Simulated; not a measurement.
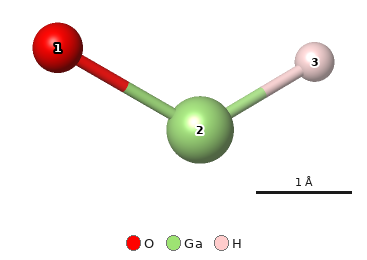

Figure 1. The input geometry (ball-and-stick view, seen at a tilt; atoms are numbered from 1 in the order of the input). Sticks mark near contacts.

GaHO: geometry relaxation

- system: GaHO
- method: PBE0/def2-SVP, RKS

Figures and captions count atoms from 1; the log counts them from 0 in places.

What the program printed:
```
The last accepted step is kept in runs//last_step.txt (removed where the run ends without a failure and the disk answers)
Functional definition: PBE0
  name "PBE0"
  parameter a = 0.25
  parameter kappa = 0.804
  parameter beta = 0.06672455060314922
  exchange = (1 - a)*pbe_x(kappa = kappa, mu = beta*pi^2/3) + a*exact_x
  correlation = pbe_c(beta = beta)
532 factors; integrals over basis functions are off by at most 2.8e-4 eV
mean field evaluation 1: about -54409.7083 eV, gradient 7.1e1 eV
mean field evaluation 2: about -54245.2431 eV, gradient 1.9e2 eV
mean field evaluation 4: about -54419.1374 eV, gradient 3.3e1 eV
mean field evaluation 8: about -54421.4623 eV, gradient 8.5e-2 eV
mean field evaluation 16: about -54421.4662 eV, gradient 4.1e-5 eV
mean field -54421.46615339 eV, -1999.9519929423 hartree, gradient 4.1e-5 eV, S^2 0.000000; 0 other end points of the search recorded, 0 dependent functions left out
the calculation of the forces begins
reference -54421.46617606 eV, -1999.9519937755 hartree; 20, 20 occupied and 31, 31 virtual orbitals, 532 factors
relax step   1: F+E_penalty+E_count = -54421.46615339 eV  Δ(F+E_penalty+E_count) = +0.000e0 eV  max|allowed force component| = 4.718e0 eV/Å  Δτ_max = 0.0000 Å  (29 SCF iters, accepted)
these checks for a lower state are left out or cut short: starts, cluster_reference, orbital_swaps, neighbouring_geometries, increment
532 factors; integrals over basis functions are off by at most 2.6e-4 eV
mean field -54422.11430350 eV, -1999.9758120198 hartree, gradient 1.9e-5 eV, S^2 0.000000; 0 other end points of the search recorded, 0 dependent functions left out
the calculation of the forces begins
reference -54422.11432660 eV, -1999.9758128685 hartree; 20, 20 occupied and 31, 31 virtual orbitals, 532 factors
relax step   2: F+E_penalty+E_count = -54422.11430350 eV  Δ(F+E_penalty+E_count) = -6.482e-1 eV  max|allowed force component| = 3.011e0 eV/Å  Δτ_max = 0.1967 Å  (37 SCF iters, accepted)
these checks for a lower state are left out or cut short: starts, cluster_reference, orbital_swaps, neighbouring_geometries, increment
532 factors; integrals over basis functions are off by at most 4.2e-4 eV
mean field evaluation 32: about -54422.4468 eV, gradient 7.4e-5 eV
mean field -54422.44678942 eV, -1999.9880306520 hartree, gradient 7.4e-5 eV, S^2 0.000000; 0 other end points of the search recorded, 0 dependent functions left out
the calculation of the forces begins
reference -54422.44681305 eV, -1999.9880315202 hartree; 20, 20 occupied and 31, 31 virtual orbitals, 532 factors
relax step   3: F+E_penalty+E_count = -54422.44678942 eV  Δ(F+E_penalty+E_count) = -3.325e-1 eV  max|allowed force component| = 2.622e0 eV/Å  Δτ_max = 0.1984 Å  (32 SCF iters, accepted)
these checks for a lower state are left out or cut short: starts, cluster_reference, orbital_swaps, neighbouring_geometries, increment
532 factors; integrals over basis functions are off by at most 3.2e-4 eV
mean field -54422.59622637 eV, -1999.9935223585 hartree, gradient 7.5e-5 eV, S^2 0.000000; 0 other end points of the search recorded, 0 dependent functions left out
the calculation of the forces begins
reference -54422.59624982 eV, -1999.9935232202 hartree; 20, 20 occupied and 31, 31 virtual orbitals, 532 factors
relax step   4: F+E_penalty+E_count = -54422.59622637 eV  Δ(F+E_penalty+E_count) = -1.494e-1 eV  max|allowed force component| = 2.871e-1 eV/Å  Δτ_max = 0.1968 Å  (29 SCF iters, accepted)
these checks for a lower state are left out or cut short: starts, cluster_reference, orbital_swaps, neighbouring_geometries, increment
532 factors; integrals over basis functions are off by at most 3.3e-4 eV
mean field -54422.60464998 eV, -1999.9938319203 hartree, gradient 1.3e-5 eV, S^2 0.000000; 0 other end points of the search recorded, 0 dependent functions left out
the calculation of the forces begins
reference -54422.60467345 eV, -1999.9938327829 hartree; 20, 20 occupied and 31, 31 virtual orbitals, 532 factors
relax step   5: F+E_penalty+E_count = -54422.60464998 eV  Δ(F+E_penalty+E_count) = -8.424e-3 eV  max|allowed force component| = 2.232e-2 eV/Å  Δτ_max = 0.0472 Å  (31 SCF iters, accepted)
these checks for a lower state are left out or cut short: starts, cluster_reference, orbital_swaps, neighbouring_geometries, increment
532 factors; integrals over basis functions are off by at most 3.3e-4 eV
mean field -54422.60467021 eV, -1999.9938326639 hartree, gradient 2.8e-5 eV, S^2 0.000000; 0 other end points of the search recorded, 0 dependent functions left out
the calculation of the forces begins
reference -54422.60469369 eV, -1999.9938335266 hartree; 20, 20 occupied and 31, 31 virtual orbitals, 532 factors
relax step   6: F+E_penalty+E_count = -54422.60467021 eV  Δ(F+E_penalty+E_count) = -2.024e-5 eV  max|allowed force component| = 1.292e-3 eV/Å  Δτ_max = 0.0011 Å  (21 SCF iters, accepted)
532 factors; integrals over basis functions are off by at most 3.3e-4 eV
mean field evaluation 64: about -54422.6045 eV, gradient 2.4e-1 eV
```

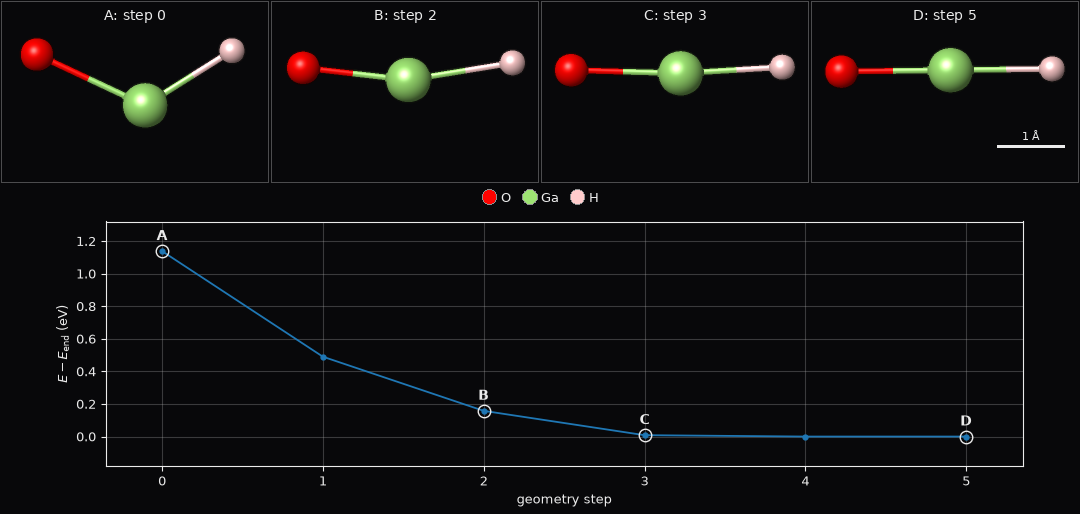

Figure 2. Frames of the relaxation (ball-and-stick view, seen on its broad side) above the curves, on which the letters mark them (the first geometry is step 0 here and step 1 in the log).

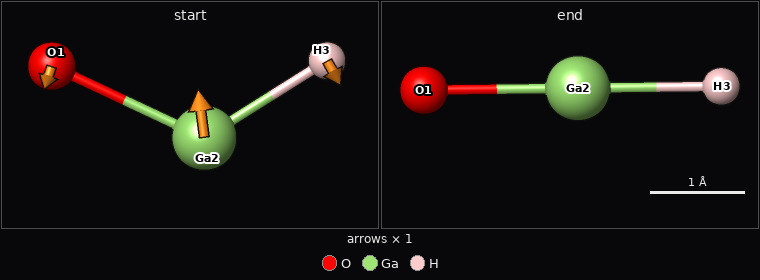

Figure 3. Before (left) and after (right) the relaxation, at one scale (ball-and-stick view, seen on its broad side). The orange arrows give the displacements, at true length. Ga2 moves most after the best rigid fit: 0.53 Å. Largest moves by element: Ga 0.53 Å, H 0.31 Å, O 0.27 Å. Distances before and after: O1–Ga2 1.796 → 1.641 Å, Ga2–H3 1.543 → 1.528 Å. Among the angles that change: O1–Ga2–H3 122.7° → 180.0°. Over 5 geometry steps the energy falls by 1.139 eV. Largest force component: 4.7 eV/Å at the start, 0.0013 eV/Å at the end. (Atoms are counted from 1 in the order of the input.)

```
mean field -54422.60467021 eV, -1999.9938326639 hartree, gradient 2.8e-5 eV, S^2 0.000000; 1 other end points of the search recorded, 0 dependent functions left out
the calculation of the forces begins
reference -54422.60469369 eV, -1999.9938335266 hartree; 20, 20 occupied and 31, 31 virtual orbitals, 532 factors
Total energy: -54422.60469369 eV, -1999.9938335266 hartree
Atom 0 at    -1.670433    -0.372176    -0.108457 Å, force    -0.001121    -0.000754     0.000122 eV/Å
Atom 1 at    -0.300265     0.519498    -0.246191 Å, force    -0.000170    -0.000060    -0.000002 eV/Å
Atom 2 at     0.975498     1.349778    -0.374451 Å, force     0.001292     0.000814    -0.000120 eV/Å
Dipole moment:     0.743178     0.483640    -0.074705 e Å
```

Trajectory as extended XYZ (Å, eV, eV/Å), 6 frames, from step=1 to step=6:
```
3
Properties=species:S:1:pos:R:3:forces:R:3 step=1 energy=-54421.46615
O    -1.7398   -0.1177   -0.2122    3.8262  -0.1496   0.5908
Ga    0.0309    0.1443   -0.0612   -4.7181   0.2733  -0.7613
H     0.7137    1.4705   -0.4557    0.8920  -0.1237   0.1705
3
Properties=species:S:1:pos:R:3:forces:R:3 step=2 energy=-54422.11430
O    -1.7621   -0.2441   -0.1686    2.8840   0.3564   0.2719
Ga   -0.1067    0.2688   -0.1265   -3.0110   0.3949  -0.5673
H     0.8736    1.4724   -0.4340    0.1269  -0.7512   0.2954
3
Properties=species:S:1:pos:R:3:forces:R:3 step=3 energy=-54422.44679
O    -1.6853   -0.3036   -0.1359   -2.2123  -1.4115   0.2120
Ga   -0.2513    0.3884   -0.1909    2.6224   2.1770  -0.4374
H     0.9414    1.4123   -0.4023   -0.4101  -0.7655   0.2255
3
Properties=species:S:1:pos:R:3:forces:R:3 step=4 energy=-54422.59623
O    -1.6610   -0.3926   -0.0996    0.1588   0.2289  -0.0623
Ga   -0.3249    0.5561   -0.2631   -0.0577  -0.2871   0.0980
H     0.9907    1.3336   -0.3664   -0.1010   0.0583  -0.0357
3
Properties=species:S:1:pos:R:3:forces:R:3 step=5 energy=-54422.60465
O    -1.6711   -0.3727   -0.1084    0.0223   0.0146  -0.0023
Ga   -0.3005    0.5194   -0.2462   -0.0061  -0.0040   0.0006
H     0.9764    1.3504   -0.3745   -0.0162  -0.0105   0.0016
3
Properties=species:S:1:pos:R:3:forces:R:3 step=6 energy=-54422.60467
O    -1.6704   -0.3722   -0.1085   -0.0011  -0.0008   0.0001
Ga   -0.3003    0.5195   -0.2462   -0.0002  -0.0001   0.0000
H     0.9755    1.3498   -0.3745    0.0013   0.0008  -0.0001
```

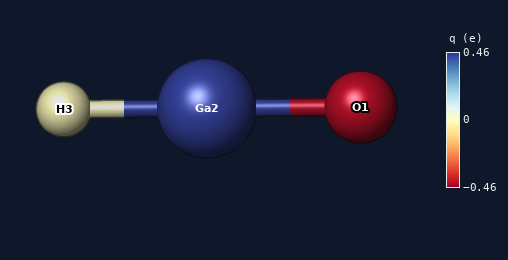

Figure 4. Mulliken charges, as the colour of each atom (ball-and-stick view, seen at a tilt; atoms are numbered from 1 in the order of the input). By element: O −0.43, Ga +0.44 and H −0.01 e.

The run was set up as follows.

The input:
```yaml
basis:
  gaussian:
    orbitals: def2-SVP
crystal:
  periodic: [false, false, false]
  atoms:
    - symbol: O
      position_ang: [-1.739800, -0.117700, -0.212200]
    - symbol: Ga
      position_ang: [0.030900, 0.144300, -0.061200]
    - symbol: H
      position_ang: [0.713700, 1.470500, -0.455700]
hamiltonian:
  xc: {name: PBE0}
relax: {}
```

Run as:
```bash
dft run in.yaml --threads 1 --pin off --max-ram 3480MiB --events-out events.jsonl --progress --plain --runs-dir runs
```

Results in brief:

| quantity | value |
| --- | --- |
| outcome | converged |
| total energy | −1999.993834 hartree |
| basis functions | 51 |
| largest force | 0.002 eV/Å |
| SCF solution under orbital rotations | stable |
| dipole moment | 4.27 D |
| hardware | 1 thread of Arm Neoverse V1, 24 GiB of memory available, shared host |
| wall time | 8.1 s |
| peak memory | 0.1 GiB |
